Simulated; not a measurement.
# Sc on the Pd(100) surface

Sc atoms on one face of a Pd(100) slab of four planes, one for every four atoms of the outermost plane. The atoms were relaxed with PBE. Deeper planes are drawn paler.

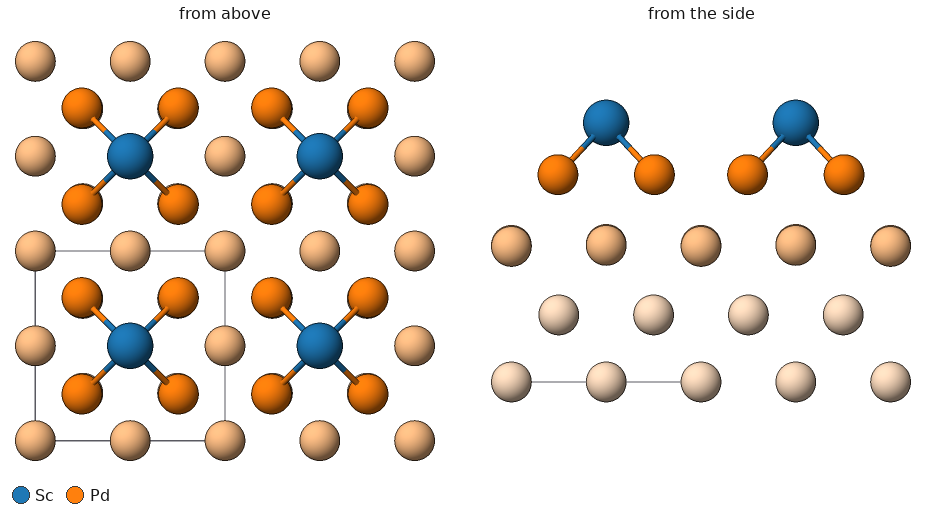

Each Sc sits in a hollow between four atoms, 1.50 Å above the outermost plane of Pd, with Sc–Pd distances of 2.49 Å. Whether another site would be lower in energy isn't told by this run.

Measured cost: 6.9 min on 4 threads of Arm Neoverse V1, shared host (relaxation of atoms and DOS, PBE, ScPd16, 17 atoms, k-mesh 6×6×1, cutoff 420 eV).
